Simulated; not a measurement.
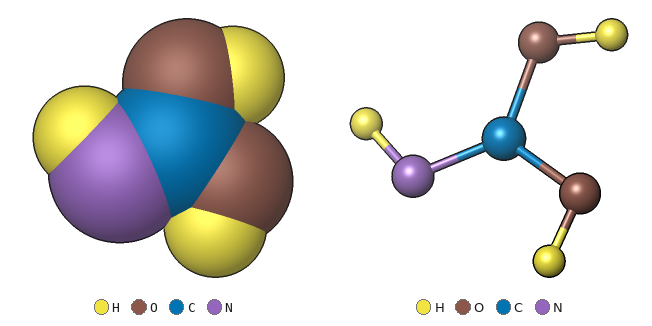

The same structure drawn twice, from different directions.

The geometry was computed by an optimisation with PBE0-D4/def2-TZVP.

Give the formula.

CH₃NO₂, 7 atoms: 1 carbon, 3 hydrogen, 1 nitrogen and 2 oxygen.

What is the point group of this geometry?

Cs.

The parts below concern this one geometry. Atoms keep their numbers from picture to picture.

**Shape**

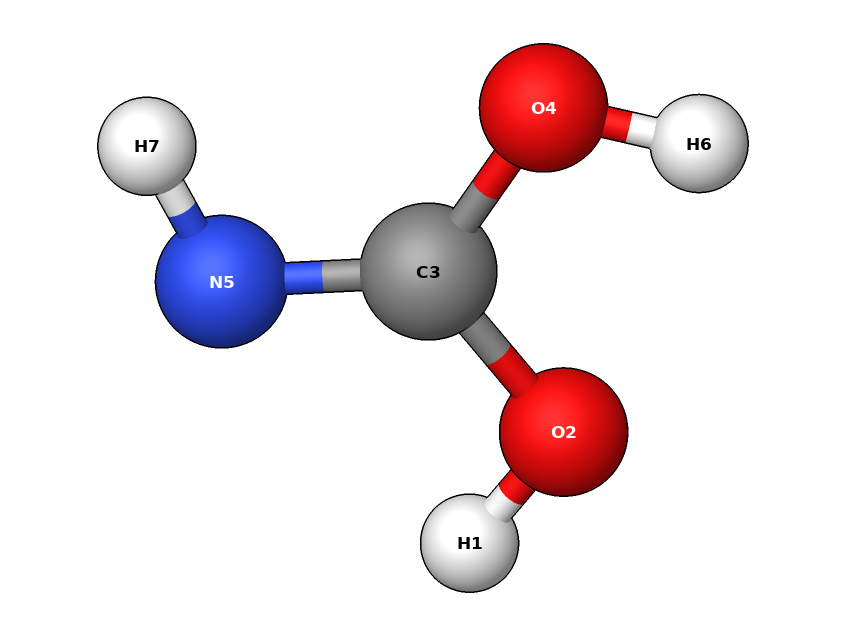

Numbered structure.

Describe the coordination of atom 5.

N5 has 2 neighbours (C3 at 1.26, H7 at 1.01 Å); the arrangement is bent.

What is the geometry at C3?

C3 has 3 neighbours (O2 at 1.34, O4 at 1.34, N5 at 1.26 Å); the arrangement is trigonal planar.

Describe the coordination of atom 2.

O2 has 2 neighbours (H1 at 0.96, C3 at 1.34 Å); the arrangement is bent.

How are the neighbours of atom 4 arranged?

O4 has 2 neighbours (C3 at 1.34, H6 at 0.96 Å); the arrangement is bent.

**Dipole moment**

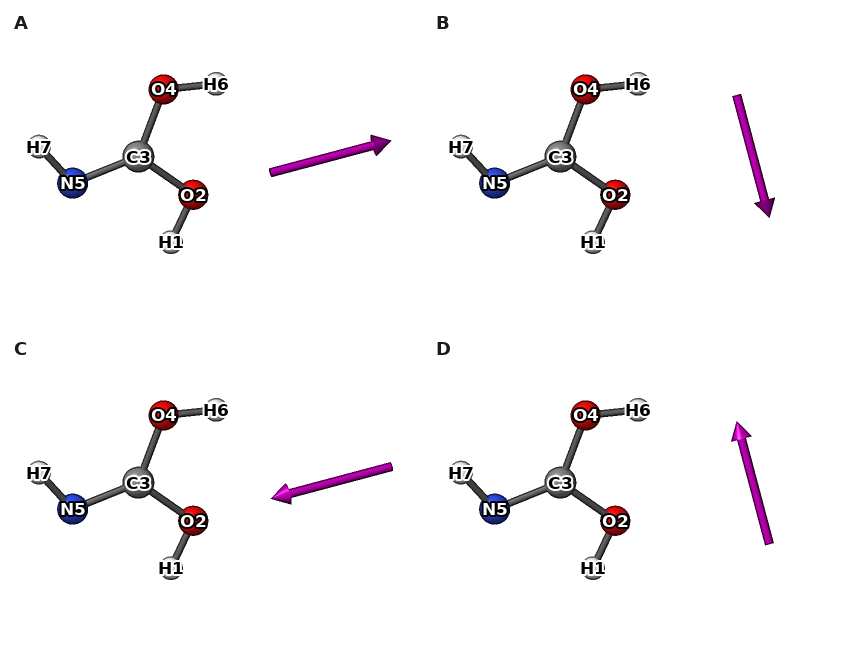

The same molecule four times, each with an arrow. Method: RKS PBE0-D4/def2-TZVP.

Which arrow points along the dipole moment, from the negative to the positive end?

A. The dipole moment is 1.78 D; it points from the side of H7 to the side of H6 (the outermost atoms at the two ends).

**Vibrations**

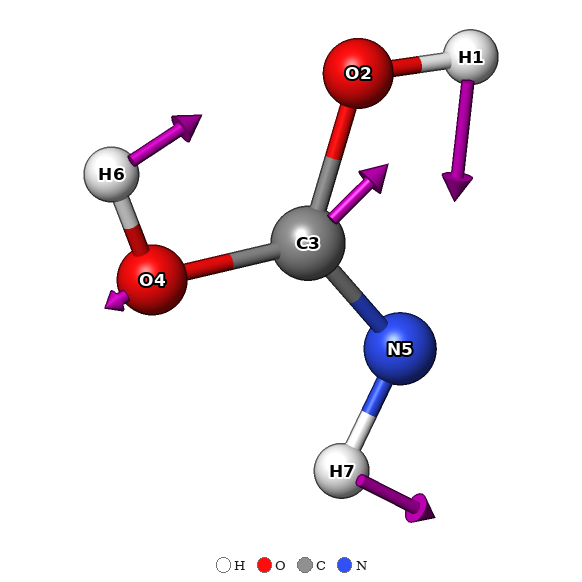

The arrows show one normal mode. Harmonic vibrations computed with RKS PBE0-D4/def2-TZVP at a stationary point of the same level.

At what wavenumber does it lie?

1469 cm⁻¹; it is mode 11 of 15 counted from the lowest.

**Charges**

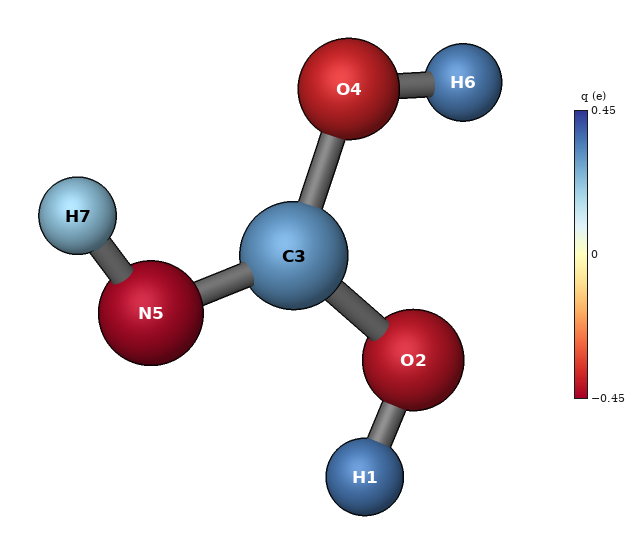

Atoms are coloured by their Mulliken charges. Method: RKS PBE0-D4/def2-TZVP.

List the Mulliken charges.

```
atom  value (e)
  H1       0.35
  O2      −0.41
  C3       0.31
  O4      −0.38
  N5      −0.43
  H6       0.34
  H7       0.22
```

**Electronic properties**

Method: RKS BLYP-D4/def2-TZVPP.

Estimate the dispersion correction.

−20.3 kJ/mol.

Mulliken values depend strongly on the basis set and can even reverse the polarity of a bond.

Wall times with 7 atoms in the input: BLYP-D4/def2-TZVPP, 0.7 s; PBE0-D4/def2-TZVP relaxation, 6.5 s; PBE0-D4/def2-TZVP vibrational analysis, 26 s. They ran on 4 threads (processor not recorded). Each time covers all that its run computed. The program was a development build.
